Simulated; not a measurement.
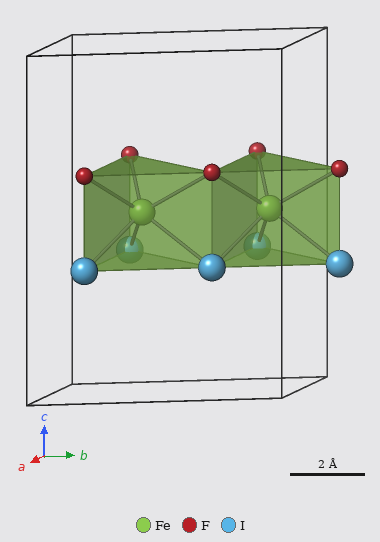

Fig. 1: The structure as given in the input (polyhedral view of the 1 × 2 repeat of the cell, with the vacuum cut short, seen slightly off an axis; polyhedra are completed across the faces of the cell). An atom can appear more than once, as a periodic image.

# FeIF: single-point calculation

FeIF (slab, 3 atoms in the cell), computed with DFT, HSE06 with spin-orbit coupling, plane waves, PAW (unnamed code).

The run did not end well. The geometry comes from this level: r2SCAN.

**Input**
```yaml
crystal:
  lattice:
    - [3.5056676748, 0.0, 0.0]
    - [-1.7528338374, 3.0359972636, 0.0]
    - [0.0, 0.0, 29.5474322416]
  atoms:
    - { symbol: Fe, position: [0.3333333333, 0.6666666667, 0.3065922849] }
    - { symbol: F, position: [0.6666666667, 0.3333333333, 0.3478953568] }
    - { symbol: I, position: [0.6666666667, 0.3333333333, 0.2592973457] }
  periodic: [true, true, false]
kpoints:
  mp_grid: { grid: [6, 6, 1] }
  band_path:
    path:
      - [0.0, 0.0, 0.0]
      - [0.5, 0.0, 0.0]
      - [0.3333333333, 0.3333333333, 0.0]
      - [0.197917, 0.208333, 0.0]
      - [0.0, 0.328125, 0.0]
      - [0.0, 0.3333333333, 0.0]
    npoints: 1
hamiltonian:
  xc: hse06
scf:
  occupations: { method: fixed }
  n_extra_bands: 8
magnetization:
  noncollinear: true
  spin_orbit: true
output:
  eigenvalues: true
```

Run on 4 threads of Arm Neoverse V2, 24 GiB of memory available, shared host.

Launched with:
```bash
dft run input.yaml --threads 4 --pin off --max-ram 5529MiB --backend cpu --events-out ev --progress --plain --runs-dir out
```

**Log**
```
scf.n_extra_bands = 8 over 40 filled bands (N_el = 40.0): the run solves 48 bands
Engine: dft, aarch64-unknown-linux-gnu
Pseudopotentials: kind: paw_fr
Pseudopotential: Fe, paw_fr, valence charge 16, recommended cutoff 420 eV (normal), Fe.paw#standard-fr
Pseudopotential: F, paw_fr, valence charge 7, recommended cutoff 420 eV (normal), F.paw#standard-fr
Pseudopotential: I, paw_fr, valence charge 17, recommended cutoff 420 eV (normal), I.paw#standard-fr
Functional definition: HSE06
  parameter a = 0.25
  parameter omega = 0.11/bohr
  exchange = pbe_x - a*pbe_x_sr(omega) + a*exact_x_sr(omega)
  correlation = pbe_c
davidson cushion auto → on  (no smearing: the cushion is to keep the highest requested band from converging to the state above it; pin scf.eigensolver.cushion to override)
non-collinear run that drives no moment, with spin-orbit: no starting moment large enough to seed its density (crystal.atoms[].spin), no starting occupations that ask for one, no magnetisation constraint and no magnetic field, so the semilocal B_xc is pinned to zero
Crystal: 3 atoms, lattice volume = 314.479 Å³
Basis set: ecut = 420 eV, 6141 PW (Γ)
Bands: 48, of which v1, the nominal top of the filled ones, is band 40 counted from 1 (39 counted from 0)
Symmetry: 6 space group operations + 6 with time reversal
Magnetic group: BNS 156.50 (UNI 1280), of the structure as read, at distance tolerance 6.8e-5 Å
k-points: 7 of 36 (time reversal used)
Projection manifold: j_resolved (fully-relativistic pseudo-atomic orbitals)
Non-local potential: Fe, projectors of the file, l = 0: 3, l = 1: 4, l = 2: 6, l = 3: 2
Non-local potential: F, projectors of the file, l = 0: 2, l = 1: 4, l = 2: 2
Non-local potential: I, projectors of the file, l = 0: 2, l = 1: 4, l = 2: 4, l = 3: 4
PAW form: soft (Blöchl's): semilocal exchange-correlation on the pseudo side does not see the compensation charge
PAW frozen core: Fe, regenerated for the run's functional, and the local potential with it (the file was generated under x = pbe(κ = 0.804, μ = 0.2195149727645171), c = pbe(β = 0.06672455060314922))
PAW frozen core: F, regenerated for the run's functional, and the local potential with it (the file was generated under x = pbe(κ = 0.804, μ = 0.2195149727645171), c = pbe(β = 0.06672455060314922))
PAW frozen core: I, regenerated for the run's functional, and the local potential with it (the file was generated under x = pbe(κ = 0.804, μ = 0.2195149727645171), c = pbe(β = 0.06672455060314922))
PAW one-centre angular grid: Fe, 590 points (default); XC on 96 Gauss nodes
PAW one-centre angular grid: F, 110 points (default); XC on 64 Gauss nodes
PAW one-centre angular grid: I, 590 points (default); XC on 205 of its mesh's 2799 points in the sphere
Initial density: superposition of atomic densities (neutral atoms: chi_scale 0, normalization atom)
Initial wavefunctions: pseudopotential atomic-orbital guess
Functional: x = pbe(κ = 0.804, μ = 0.2195149727645171), c = pbe(β = 0.06672455060314922), warm-up for x = pbe(κ = 0.804, μ = 0.2195149727645171) + 0.25 (exact − pbe) at short range (hse, ω = 0.20786987370883472 Å⁻¹), c = pbe(β = 0.06672455060314922); HSE06 as pw.x's `hse` composes it (authors' and Libxc's form: `xc: wpbeh`)
iter 1 solved again at ethr=8.32e-2 eV; its pass at ethr=1.00e-1 eV (dr2=3.33e1 eV) is discarded
SCF iter   1: F=—  HF=-12805.493347 eV  |F-HF|=—  |Δ(HF+E_count)|=         —  Δρ=7.30e-2  dr2=3.31e1  dr2_m=0.00e0 (ungated)  ethr=8.32e-2  |M|=0.00e0 ∫|m|=0.00e0 μB  |m|>n=0.0e0 m-floor=0.0e0 τ_xc=0.0e0  β_m=0.30  ⟨swp⟩=2.0  Hψ=1922  notcnv=0
preconditioner: auto → none  [insulator: Δε(μ)=0.955 eV  Ē_g=7.642 eV  n_scr=18 (ndim 8)  ℏωp=9.4 eV  f_vac=0.794]
SCF iter   2: F=—  HF=-12832.863469 eV  |F-HF|=—  |Δ(HF+E_count)|=    2.74e1  Δρ=2.71e-1  dr2=1.30e3  dr2_m=0.00e0 (ungated)  ethr=8.29e-2  |M|=0.00e0 ∫|m|=0.00e0 μB  |m|>n=0.0e0 m-floor=0.0e0 τ_xc=0.0e0  β_m=0.07  ⟨swp⟩=10.4  Hψ=1238  notcnv=0  recentre
SCF iter   3: F=—  HF=-12804.089094 eV  |F-HF|=—  |Δ(HF+E_count)|=    2.88e1  Δρ=4.38e-2  dr2=1.35e1  dr2_m=0.00e0 (ungated)  ethr=8.29e-2  |M|=0.00e0 ∫|m|=0.00e0 μB  |m|>n=0.0e0 m-floor=0.0e0 τ_xc=0.0e0  β_m=0.12  ⟨swp⟩=5.3  Hψ=1054  notcnv=0
SCF iter   4: F=—  HF=-12803.078509 eV  |F-HF|=—  |Δ(HF+E_count)|=    1.01e0  Δρ=2.39e-2  dr2=3.32e0  dr2_m=0.00e0 (ungated)  ethr=3.37e-2  |M|=0.00e0 ∫|m|=0.00e0 μB  |m|>n=0.0e0 m-floor=0.0e0 τ_xc=0.0e0  β_m=0.21  ⟨swp⟩=2.3  Hψ=746  notcnv=0  defer=2
SCF iter   5: F=—  HF=-12802.748897 eV  |F-HF|=—  |Δ(HF+E_count)|=   3.30e-1  Δρ=1.28e-2  dr2=5.69e-1  dr2_m=0.00e0 (ungated)  ethr=8.30e-3  |M|=0.00e0 ∫|m|=0.00e0 μB  |m|>n=0.0e0 m-floor=0.0e0 τ_xc=0.0e0  β_m=0.34  ⟨swp⟩=3.4  Hψ=792  notcnv=0
SCF iter   6: F=—  HF=-12802.597827 eV  |F-HF|=—  |Δ(HF+E_count)|=   1.51e-1  Δρ=1.06e-2  dr2=4.30e-1  dr2_m=0.00e0 (ungated)  ethr=1.42e-3  |M|=0.00e0 ∫|m|=0.00e0 μB  |m|>n=0.0e0 m-floor=0.0e0 τ_xc=0.0e0  β_m=0.29  ⟨swp⟩=3.9  Hψ=839  notcnv=0
SCF iter   7: F=—  HF=-12802.513122 eV  |F-HF|=—  |Δ(HF+E_count)|=   8.47e-2  Δρ=4.29e-3  dr2=1.02e-1  dr2_m=0.00e0 (ungated)  ethr=1.07e-3  |M|=0.00e0 ∫|m|=0.00e0 μB  |m|>n=0.0e0 m-floor=0.0e0 τ_xc=0.0e0  β_m=0.43  ⟨swp⟩=2.7  Hψ=750  notcnv=0
SCF iter   8: F=—  HF=-12802.470333 eV  |F-HF|=—  |Δ(HF+E_count)|=   4.28e-2  Δρ=2.15e-3  dr2=2.74e-2  dr2_m=0.00e0 (ungated)  ethr=2.55e-4  |M|=0.00e0 ∫|m|=0.00e0 μB  |m|>n=0.0e0 m-floor=0.0e0 τ_xc=0.0e0  β_m=0.54  ⟨swp⟩=4.1  Hψ=879  notcnv=0  defer=4
SCF iter   9: F=—  HF=-12802.469989 eV  |F-HF|=—  |Δ(HF+E_count)|=   3.44e-4  Δρ=7.87e-4  dr2=1.83e-2  dr2_m=0.00e0 (ungated)  ethr=6.85e-5  |M|=0.00e0 ∫|m|=0.00e0 μB  |m|>n=0.0e0 m-floor=0.0e0 τ_xc=0.0e0  β_m=0.52  ⟨swp⟩=2.6  Hψ=752  notcnv=0  defer=4
SCF iter  10: F=—  HF=-12802.465459 eV  |F-HF|=—  |Δ(HF+E_count)|=   4.53e-3  Δρ=7.95e-4  dr2=4.33e-3  dr2_m=0.00e0 (ungated)  ethr=4.57e-5  |M|=0.00e0 ∫|m|=0.00e0 μB  |m|>n=0.0e0 m-floor=0.0e0 τ_xc=0.0e0  β_m=0.46  ⟨swp⟩=4.4  Hψ=819  notcnv=0  defer=14
iter 11 solved again at ethr=6.40e-7 eV; its pass at ethr=1.08e-5 eV (dr2=2.56e-4 eV) is discarded
SCF iter  11: F=—  HF=-12802.464937 eV  |F-HF|=—  |Δ(HF+E_count)|=   5.22e-4  Δρ=3.65e-4  dr2=2.64e-4  dr2_m=0.00e0 (ungated)  ethr=6.40e-7  |M|=0.00e0 ∫|m|=0.00e0 μB  |m|>n=0.0e0 m-floor=0.0e0 τ_xc=0.0e0  β_m=0.48  ⟨swp⟩=4.4  Hψ=1704  notcnv=0  defer=2
SCF iter  12: F=-12802.464963 eV  HF=-12802.464952 eV  |F-HF|=1.14e-5  |Δ(HF+E_count)|=   1.49e-5  Δρ=8.29e-5  dr2=9.53e-6  dr2_m=0.00e0 (ungated)  ethr=6.40e-7  |M|=0.00e0 ∫|m|=0.00e0 μB  |m|>n=0.0e0 m-floor=0.0e0 τ_xc=0.0e0  ⟨swp⟩=4.4  Hψ=826  notcnv=0  defer=6
SCF 1 stopped early in 12 iterations: F = -12802.464963 eV  dr2 = 9.53e-6
  greatest PAW one-centre occupation: 1.001 electrons in one spin orbital (limit 2), on the Fe atom at site 0 (counted from 0), in its partial waves of l = 1
Projection manifold: j_resolved (fully-relativistic pseudo-atomic orbitals)
Initial density: handed on by an earlier stage of this run
Initial wavefunctions: those handed on with the density
Functional: x = pbe(κ = 0.804, μ = 0.2195149727645171) + 0.25 (exact − pbe) at short range (hse, ω = 0.20786987370883472 Å⁻¹), c = pbe(β = 0.06672455060314922); HSE06 as pw.x's `hse` composes it (authors' and Libxc's form: `xc: wpbeh`)
Exchange kernel: α = 0.2500, screened, ω = 0.2079 Å⁻¹, Wigner–Seitz truncation, v(0) = 1046.0668 eV·Å³, q-mesh 6×6×1, nearest image of the exchange supercell L = 21.03 Å, pair-density grid 20×20×144, without the augmentation charges, whose exchange is taken in its separable form by FFT convolution over the k-point mesh (sized by the pseudopotential files, 24×24×200 at the most), smooth part of the exact exchange by density-matrix convolution
Frozen-core exchange: fock
SCF iter   1: F=—  HF=-12799.141503 eV  |F-HF|=—  |Δ(HF+E_count)|=         —  Δρ=1.55e-2  dr2=2.42e-1  dr2_m=0.00e0 (ungated)  ethr=2.38e-7  |M|=0.00e0 ∫|m|=0.00e0 μB  |m|>n=0.0e0 m-floor=0.0e0 τ_xc=0.0e0  β_m=0.30  ⟨swp⟩=14.4  Hψ=2226  notcnv=0
preconditioner: auto → none  [insulator: Δε(μ)=1.882 eV  Ē_g=8.334 eV  n_scr=18 (ndim 8)  ℏωp=9.4 eV  f_vac=0.800]
SCF iter   2: F=—  HF=-12799.080993 eV  |F-HF|=—  |Δ(HF+E_count)|=   6.05e-2  Δρ=7.78e-3  dr2=1.47e-1  dr2_m=0.00e0 (ungated)  ethr=2.38e-7  |M|=0.00e0 ∫|m|=0.00e0 μB  |m|>n=0.0e0 m-floor=0.0e0 τ_xc=0.0e0  β_m=0.36  ⟨swp⟩=7.7  Hψ=1915  notcnv=0  defer=2
SCF iter   3: F=—  HF=-12799.045849 eV  |F-HF|=—  |Δ(HF+E_count)|=   3.51e-2  Δρ=2.98e-3  dr2=2.41e-1  dr2_m=0.00e0 (ungated)  ethr=2.38e-7  |M|=0.00e0 ∫|m|=0.00e0 μB  |m|>n=0.0e0 m-floor=0.0e0 τ_xc=0.0e0  β_m=0.50  ⟨swp⟩=7.7  Hψ=1754  notcnv=0  defer=8
Mixer restart at iter 3: flushing history
SCF iter   4: F=—  HF=-12799.638698 eV  |F-HF|=—  |Δ(HF+E_count)|=   5.93e-1  Δρ=7.14e-3  dr2=1.95e-1  dr2_m=0.00e0 (ungated)  ethr=2.38e-7  |M|=0.00e0 ∫|m|=0.00e0 μB  |m|>n=0.0e0 m-floor=0.0e0 τ_xc=0.0e0  β_m=0.50  ⟨swp⟩=8.1  Hψ=1987  notcnv=0
SCF iter   5: F=—  HF=-12799.769874 eV  |F-HF|=—  |Δ(HF+E_count)|=   1.31e-1  Δρ=1.02e-2  dr2=4.92e-1  dr2_m=0.00e0 (ungated)  ethr=2.38e-7  |M|=0.00e0 ∫|m|=0.00e0 μB  |m|>n=0.0e0 m-floor=0.0e0 τ_xc=0.0e0  β_m=0.33  ⟨swp⟩=9.1  Hψ=2168  notcnv=0  defer=6  recentre
SCF iter   6: F=—  HF=-12799.724605 eV  |F-HF|=—  |Δ(HF+E_count)|=   4.53e-2  Δρ=5.32e-3  dr2=7.99e-2  dr2_m=0.00e0 (ungated)  ethr=2.38e-7  |M|=0.00e0 ∫|m|=0.00e0 μB  |m|>n=0.0e0 m-floor=0.0e0 τ_xc=0.0e0  β_m=0.41  ⟨swp⟩=8.3  Hψ=2043  notcnv=0  defer=2
SCF iter   7: F=—  HF=-12799.723872 eV  |F-HF|=—  |Δ(HF+E_count)|=   7.32e-4  Δρ=2.99e-3  dr2=9.63e-3  dr2_m=0.00e0 (ungated)  ethr=2.38e-7  |M|=0.00e0 ∫|m|=0.00e0 μB  |m|>n=0.0e0 m-floor=0.0e0 τ_xc=0.0e0  β_m=0.59  ⟨swp⟩=8.0  Hψ=1804  notcnv=0  defer=2
SCF iter   8: F=—  HF=-12799.722868 eV  |F-HF|=—  |Δ(HF+E_count)|=   1.00e-3  Δρ=1.35e-3  dr2=1.86e-3  dr2_m=0.00e0 (ungated)  ethr=2.38e-7  |M|=0.00e0 ∫|m|=0.00e0 μB  |m|>n=0.0e0 m-floor=0.0e0 τ_xc=0.0e0  β_m=0.68  ⟨swp⟩=5.7  Hψ=1531  notcnv=0  defer=4
SCF iter   9: F=—  HF=-12799.722551 eV  |F-HF|=—  |Δ(HF+E_count)|=   3.17e-4  Δρ=6.68e-4  dr2=2.07e-3  dr2_m=0.00e0 (ungated)  ethr=2.38e-7  |M|=0.00e0 ∫|m|=0.00e0 μB  |m|>n=0.0e0 m-floor=0.0e0 τ_xc=0.0e0  β_m=0.55  ⟨swp⟩=5.9  Hψ=1552  notcnv=0
SCF iter  10: F=-12799.721944 eV  HF=-12799.722054 eV  |F-HF|=1.10e-4  |Δ(HF+E_count)|=   4.98e-4  Δρ=2.38e-4  dr2=2.19e-4  dr2_m=0.00e0 (ungated)  ethr=2.38e-7  |M|=0.00e0 ∫|m|=0.00e0 μB  |m|>n=0.0e0 m-floor=0.0e0 τ_xc=0.0e0  ⟨swp⟩=5.1  Hψ=1393  notcnv=0  defer=2
SCF 2 stopped early in 10 iterations: F = -12799.721944 eV  dr2 = 2.19e-4
  greatest PAW one-centre occupation: 1.003 electrons in one spin orbital (limit 2), on the Fe atom at site 0 (counted from 0), in its partial waves of l = 1
hybrid outer 1: dexx = +1.070e0 eV, tail = 3.23e-3 eV
Projection manifold: j_resolved (fully-relativistic pseudo-atomic orbitals)
Exchange kernel: α = 0.2500, screened, ω = 0.2079 Å⁻¹, Wigner–Seitz truncation, v(0) = 1046.0668 eV·Å³, q-mesh 6×6×1, nearest image of the exchange supercell L = 21.03 Å, pair-density grid 20×20×144, without the augmentation charges, whose exchange is taken in its separable form by FFT convolution over the k-point mesh (sized by the pseudopotential files, 24×24×200 at the most), smooth part of the exact exchange by density-matrix convolution
Frozen-core exchange: fock
SCF iter   1: F=—  HF=-12799.725751 eV  |F-HF|=—  |Δ(HF+E_count)|=         —  Δρ=2.08e-4  dr2=5.72e-5  dr2_m=0.00e0 (ungated)  ethr=4.04e-5  |M|=0.00e0 ∫|m|=0.00e0 μB  |m|>n=0.0e0 m-floor=0.0e0 τ_xc=0.0e0  β_m=0.30  ⟨swp⟩=3.0  Hψ=822  notcnv=0
preconditioner: auto → none  [insulator: Δε(μ)=2.928 eV  Ē_g=8.774 eV  n_scr=18 (ndim 8)  ℏωp=9.4 eV  f_vac=0.800]
SCF iter   2: F=—  HF=-12799.725837 eV  |F-HF|=—  |Δ(HF+E_count)|=   8.65e-5  Δρ=1.77e-4  dr2=3.86e-5  dr2_m=0.00e0 (ungated)  ethr=9.72e-8  |M|=0.00e0 ∫|m|=0.00e0 μB  |m|>n=0.0e0 m-floor=0.0e0 τ_xc=0.0e0  β_m=0.53  ⟨swp⟩=4.7  Hψ=1253  notcnv=0
SCF iter   3: F=—  HF=-12799.725855 eV  |F-HF|=—  |Δ(HF+E_count)|=   1.79e-5  Δρ=9.79e-5  dr2=2.71e-5  dr2_m=0.00e0 (ungated)  ethr=6.87e-8  |M|=0.00e0 ∫|m|=0.00e0 μB  |m|>n=0.0e0 m-floor=0.0e0 τ_xc=0.0e0  β_m=0.65  ⟨swp⟩=4.3  Hψ=945  notcnv=0
SCF iter   4: F=—  HF=-12799.725882 eV  |F-HF|=—  |Δ(HF+E_count)|=   2.64e-5  Δρ=4.26e-5  dr2=1.38e-5  dr2_m=0.00e0 (ungated)  ethr=4.83e-8  |M|=0.00e0 ∫|m|=0.00e0 μB  |m|>n=0.0e0 m-floor=0.0e0 τ_xc=0.0e0  β_m=0.65  ⟨swp⟩=4.4  Hψ=1001  notcnv=0
SCF iter   5: F=—  HF=-12799.725891 eV  |F-HF|=—  |Δ(HF+E_count)|=   9.36e-6  Δρ=4.35e-5  dr2=9.22e-6  dr2_m=0.00e0 (ungated)  ethr=1.97e-8  |M|=0.00e0 ∫|m|=0.00e0 μB  |m|>n=0.0e0 m-floor=0.0e0 τ_xc=0.0e0  β_m=0.82  ⟨swp⟩=4.3  Hψ=966  notcnv=0
SCF iter   6: F=—  HF=-12799.725907 eV  |F-HF|=—  |Δ(HF+E_count)|=   1.64e-5  Δρ=6.37e-5  dr2=2.72e-5  dr2_m=0.00e0 (ungated)  ethr=1.26e-8  |M|=0.00e0 ∫|m|=0.00e0 μB  |m|>n=0.0e0 m-floor=0.0e0 τ_xc=0.0e0  β_m=0.17  ⟨swp⟩=4.9  Hψ=1177  notcnv=0  recentre
SCF iter   7: F=—  HF=-12799.725898 eV  |F-HF|=—  |Δ(HF+E_count)|=   9.56e-6  Δρ=1.19e-5  dr2=3.35e-6  dr2_m=0.00e0 (ungated)  ethr=1.26e-8  |M|=0.00e0 ∫|m|=0.00e0 μB  |m|>n=0.0e0 m-floor=0.0e0 τ_xc=0.0e0  β_m=0.21  ⟨swp⟩=4.6  Hψ=1122  notcnv=0
SCF iter   8: F=—  HF=-12799.725913 eV  |F-HF|=—  |Δ(HF+E_count)|=   1.55e-5  Δρ=1.15e-5  dr2=1.19e-6  dr2_m=0.00e0 (ungated)  ethr=1.66e-9  |M|=0.00e0 ∫|m|=0.00e0 μB  |m|>n=0.0e0 m-floor=0.0e0 τ_xc=0.0e0  β_m=0.61  ⟨swp⟩=5.0  Hψ=1225  notcnv=0
SCF iter   9: F=—  HF=-12799.725923 eV  |F-HF|=—  |Δ(HF+E_count)|=   9.97e-6  Δρ=1.22e-5  dr2=6.65e-7  dr2_m=0.00e0 (ungated)  ethr=3.64e-10  |M|=0.00e0 ∫|m|=0.00e0 μB  |m|>n=0.0e0 m-floor=0.0e0 τ_xc=0.0e0  β_m=0.73  ⟨swp⟩=6.0  Hψ=1495  notcnv=0
SCF iter  10: F=-12799.725923 eV  HF=-12799.725923 eV  |F-HF|=7.64e-8  |Δ(HF+E_count)|=   8.97e-8  Δρ=5.61e-6  dr2=1.08e-7  dr2_m=0.00e0 (ungated)  ethr=3.64e-10  |M|=0.00e0 ∫|m|=0.00e0 μB  |m|>n=0.0e0 m-floor=0.0e0 τ_xc=0.0e0  ⟨swp⟩=5.3  Hψ=1133  notcnv=0
SCF 3 stopped early in 10 iterations: F = -12799.725923 eV  dr2 = 1.08e-7
hybrid outer 2: dexx = +1.015e-3 eV, tail = 1.05e-5 eV, Δε = 1.61e-2 eV (about 2.98e-3 eV left of the loop's levels)
Projection manifold: j_resolved (fully-relativistic pseudo-atomic orbitals)
Exchange kernel: α = 0.2500, screened, ω = 0.2079 Å⁻¹, Wigner–Seitz truncation, v(0) = 1046.0668 eV·Å³, q-mesh 6×6×1, nearest image of the exchange supercell L = 21.03 Å, pair-density grid 20×20×144, without the augmentation charges, whose exchange is taken in its separable form by FFT convolution over the k-point mesh (sized by the pseudopotential files, 24×24×200 at the most), smooth part of the exact exchange by density-matrix convolution
Frozen-core exchange: fock
SCF iter   1: F=—  HF=-12799.725927 eV  |F-HF|=—  |Δ(HF+E_count)|=         —  Δρ=8.61e-6  dr2=2.83e-7  dr2_m=0.00e0 (ungated)  ethr=3.86e-8  |M|=0.00e0 ∫|m|=0.00e0 μB  |m|>n=0.0e0 m-floor=0.0e0 τ_xc=0.0e0  β_m=0.30  ⟨swp⟩=3.4  Hψ=802  notcnv=0
preconditioner: auto → none  [insulator: Δε(μ)=2.920 eV  Ē_g=8.773 eV  n_scr=18 (ndim 8)  ℏωp=9.4 eV  f_vac=0.800]
SCF iter   2: F=—  HF=-12799.725927 eV  |F-HF|=—  |Δ(HF+E_count)|=   2.28e-7  Δρ=9.76e-6  dr2=1.64e-7  dr2_m=0.00e0 (ungated)  ethr=5.29e-10  |M|=0.00e0 ∫|m|=0.00e0 μB  |m|>n=0.0e0 m-floor=0.0e0 τ_xc=0.0e0  β_m=0.34  ⟨swp⟩=4.4  Hψ=1083  notcnv=0
SCF iter   3: F=—  HF=-12799.725927 eV  |F-HF|=—  |Δ(HF+E_count)|=   5.99e-8  Δρ=7.22e-6  dr2=9.85e-8  dr2_m=0.00e0 (ungated)  ethr=3.26e-10  |M|=0.00e0 ∫|m|=0.00e0 μB  |m|>n=0.0e0 m-floor=0.0e0 τ_xc=0.0e0  β_m=0.43  ⟨swp⟩=4.1  Hψ=885  notcnv=0
SCF iter   4: F=-12799.725927 eV  HF=-12799.725927 eV  |F-HF|=2.02e-8  |Δ(HF+E_count)|=   6.97e-8  Δρ=5.03e-6  dr2=2.78e-8  dr2_m=0.00e0 (ungated)  ethr=1.84e-10  |M|=0.00e0 ∫|m|=0.00e0 μB  |m|>n=0.0e0 m-floor=0.0e0 τ_xc=0.0e0  ⟨swp⟩=4.1  Hψ=984  notcnv=0
SCF 4 converged in 4 iterations: F = -12799.725927 eV  dr2 = 2.78e-8
```

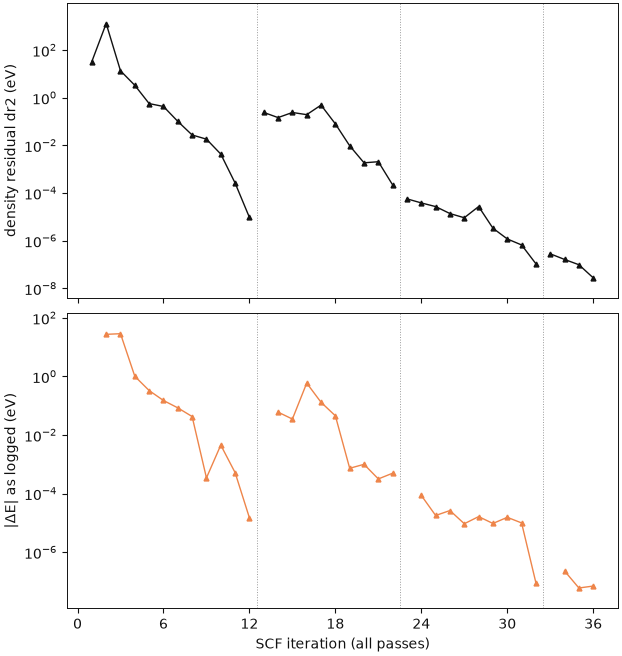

Fig. 2: Convergence of the self-consistent field: density residual dr2 and size of the energy change against the SCF iteration. The run starts with a semilocal functional; after that each stretch between dotted lines is one SCF of the hybrid functional between two exact rebuilds of the exchange operator by the outer loop. Early passes are stopped at a loose threshold. The passes take 12, 10, 10 and 4 iterations.

```
hybrid outer 3: dexx = +1.057e-6 eV, tail = 3.03e-7 eV, Δε = 1.69e-3 eV (about 1.60e-3 eV left of the loop's levels)
NSCF: frozen V_eff on 6 k-points
```

**What the run reported**

```json
{"quantity": "outcome", "value": "stopped at the time limit"}
{"quantity": "wall time", "value": "13 min (CPU time 50 min)"}
{"quantity": "peak memory", "value": "3.9 GiB"}
```

**Diagnosis**

The run was cut off by its time limit, so the output is incomplete.
